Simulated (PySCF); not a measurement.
## NMR shielding calculation of C₃H₁₆OSi₄

C₃H₁₆OSi₄, SMILES CC(C)O[SiH2][SiH]([SiH3])[SiH3], computed with GIAO PBE0/pcSseg-1 NMR shielding, non-relativistic, IEF-PCM cyclohexane (PySCF 2.14.0).

The geometry comes from this level: PBE0-D3(BJ)/def2-SVP. It belongs to a series of runs on one base structure; here: solvent cyclohexane. Figures and captions count atoms from 1; the log counts them from 0 in places.

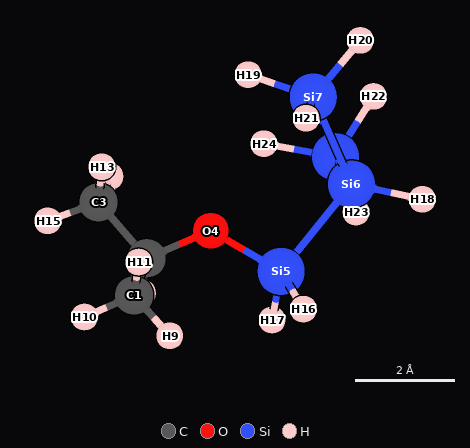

Figure 1. The structure as given in the input (ball-and-stick view, seen at a tilt; atoms are numbered from 1 in the order of the input). Bond lengths as drawn: C–C 1.52 Å, C–H 1.10 to 1.11 Å, C–O 1.42 Å, H–Si 1.49 to 1.50 Å, O–Si 1.67 Å and Si–Si 2.34 to 2.35 Å.

Input
```
{"job": {"kind": "nmr", "xc": "PBE0", "basis": "pcSseg-1", "solvent": "cyclohexane", "pop": true}, "charge": 0, "multiplicity": 1}
C     -3.073861    -0.552575     0.328236
C     -2.004828     0.371420    -0.228174
C     -2.046439     1.755928     0.385600
O     -0.712798    -0.162181     0.012231
Si     0.012245    -1.415142    -0.823238
Si     2.250396    -1.078362    -0.243630
Si     2.157286    -0.267420     1.954893
Si     3.113706     0.605241    -1.625103
H     -3.020775    -1.548849    -0.137890
H     -4.080068    -0.146941     0.143981
H     -2.939292    -0.676777     1.414017
H     -2.152774     0.465271    -1.323440
H     -1.895881     1.691413     1.474323
H     -1.245732     2.382026    -0.033513
H     -3.013176     2.244374     0.192831
H     -0.497351    -2.758724    -0.395956
H     -0.270093    -1.274331    -2.290510
H      3.073378    -2.326658    -0.336828
H      1.588126     1.113010     1.942695
H      3.529154    -0.215592     2.551269
H      1.301264    -1.147672     2.807930
H      4.501946     0.986625    -1.219246
H      3.133092     0.167104    -3.055369
H      2.230871     1.806970    -1.503940
```

The first line tells a small driver script what to run in PySCF; the rest is the geometry in Å.

Command:
```bash
OMP_NUM_THREADS=1 python <driver script> task.json out
```

Output
```
coarse grid: 20760 points
cycle   1  E = -1356.2338871318  dE =  1.427e-01  |g| = 6.963e-01  |ddm| = 4.169e+00
cycle   2  E = -1356.0772904889  dE =  1.566e-01  |g| = 1.139e+00  |ddm| = 1.801e+00
cycle   3  E = -1356.3258874435  dE = -2.486e-01  |g| = 1.241e-01  |ddm| = 1.340e+00
cycle   4  E = -1356.3287077603  dE = -2.820e-03  |g| = 3.904e-02  |ddm| = 1.204e-01
cycle   5  E = -1356.3290679601  dE = -3.602e-04  |g| = 5.297e-03  |ddm| = 3.293e-02
cycle   6  E = -1356.3290730097  dE = -5.050e-06  |g| = 1.294e-03  |ddm| = 5.411e-03
final grid: 178488 points
cycle   7  E = -1356.3845883437  dE = -2.647e-05  |g| = 1.123e-02  |ddm| = 2.611e-02
cycle   8  E = -1356.3845651110  dE =  2.323e-05  |g| = 1.588e-02  |ddm| = 1.850e-02
cycle   9  E = -1356.3846133115  dE = -4.820e-05  |g| = 1.684e-03  |ddm| = 1.154e-02
cycle  10  E = -1356.3846138979  dE = -5.864e-07  |g| = 2.482e-04  |ddm| = 1.836e-03
cycle  11  E = -1356.3846139101  dE = -1.224e-08  |g| = 5.653e-05  |ddm| = 2.609e-04
cycle  12  E = -1356.3846139108  dE = -6.771e-10  |g| = 1.895e-05  |ddm| = 7.796e-05
```

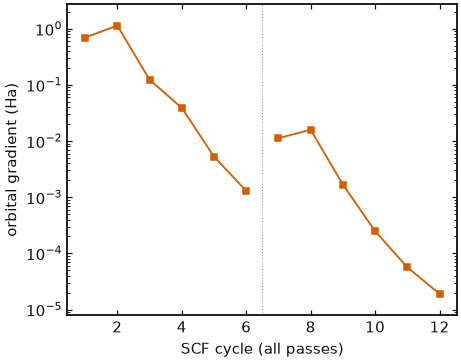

Figure 2. Convergence of the self-consistent field: orbital gradient against the SCF cycle. The dotted line marks the change from a coarse to the final integration grid. The first 6 cycles use a coarse grid, the final grid takes over at cycle 7, and the field converges after 12 cycles in all.

```
converged SCF energy = -1356.3846139108

GIAO shielding tensors (ppm)
atom      isotropic    diamagn.    paramagn.     s11        s22        s33       span
  0 C      160.270     248.133     -87.863    144.467    152.690    183.652     39.186
  1 C      112.263     238.157    -125.894     85.766     93.563    157.459     71.694
  2 C      157.693     248.243     -90.550    138.963    150.340    183.776     44.813
  3 O      280.116     405.750    -125.634    239.963    292.217    308.169     68.207
  4 Si     368.740     882.335    -513.595    296.751    348.750    460.721    163.970
  5 Si     484.883     884.693    -399.810    465.290    481.131    508.228     42.938
  6 Si     453.432     881.317    -427.885    447.155    450.158    462.983     15.828
  7 Si     454.018     880.870    -426.852    443.972    451.361    466.722     22.751
  8 H       29.726      29.850      -0.125     25.117     29.173     34.887      9.770
  9 H       30.272      27.688       2.584     25.988     27.648     37.179     11.191
 10 H       30.276      30.127       0.149     27.448     28.629     34.751      7.303
 11 H       27.597      31.303      -3.706     24.619     26.996     31.175      6.556
 12 H       30.097      30.995      -0.898     27.432     28.766     34.093      6.661
 13 H       29.803      31.460      -1.656     25.673     28.788     34.949      9.276
 14 H       30.309      28.783       1.526     25.937     27.791     37.201     11.264
 15 H       25.823      30.889      -5.066     21.682     25.066     30.721      9.039
 16 H       26.078      31.230      -5.152     22.677     25.154     30.404      7.727
 17 H       28.256      31.040      -2.784     24.585     25.095     35.089     10.504
 18 H       27.673      30.919      -3.246     24.465     26.805     31.748      7.283
 19 H       27.584      29.380      -1.796     23.890     25.182     33.680      9.790
 20 H       27.507      30.230      -2.724     23.908     25.936     32.676      8.768
 21 H       27.530      28.902      -1.372     23.789     25.376     33.425      9.636
 22 H       27.504      29.179      -1.675     23.956     25.211     33.346      9.390
 23 H       27.623      30.180      -2.557     24.028     26.862     31.979      7.951
```

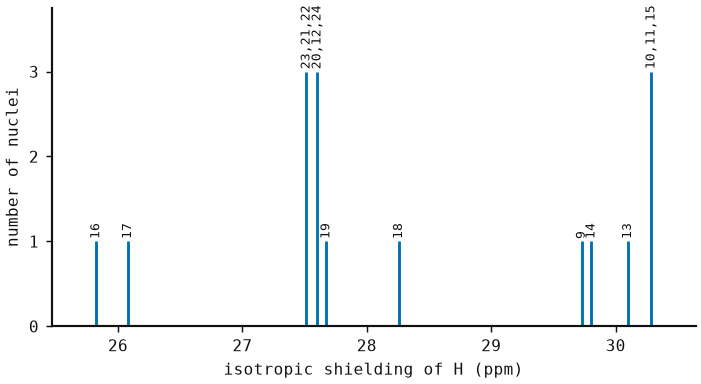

Figure 3. Isotropic shieldings of the hydrogen nuclei in this fixed geometry, labelled by atom number; shielding grows to the right, so chemical shift grows to the left. The least shielded is H16 (25.8 ppm), the most shielded H15 (30.3 ppm).

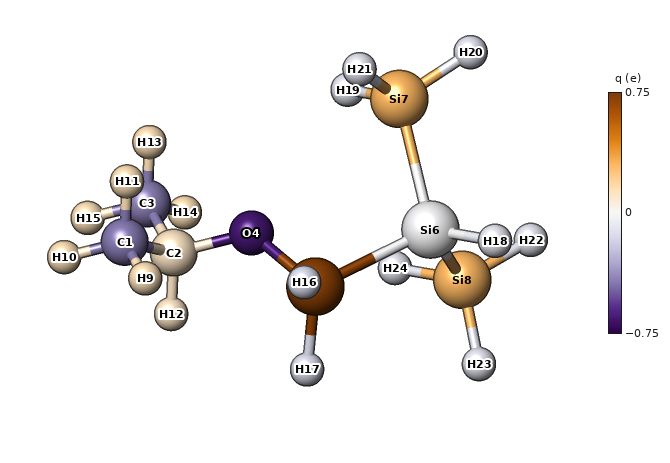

Figure 4. IAO charges, as the colour of each atom (ball-and-stick view, seen at a tilt; atoms are numbered from 1 in the order of the input). By element: C −0.42 to +0.11, O −0.65, Si −0.01 to +0.71 and H −0.13 to +0.15 e.

Results in brief

- outcome: converged
- total energy: −1356.384614 hartree
- HOMO: −7.63 eV
- LUMO: −0.34 eV
- dipole moment: 1.58 D
- isotropic shielding, C: 112.3 to 160.3 ppm
- isotropic shielding, O: 280.1 ppm
- isotropic shielding, Si: 368.7 to 484.9 ppm
- isotropic shielding, H: 25.8 to 30.3 ppm
- hardware: 1 CPU thread, shared host
- wall time: 57 s
- peak memory: 1.3 GiB

Hardware: one thread of Arm Neoverse V1. The machine was shared with other jobs.
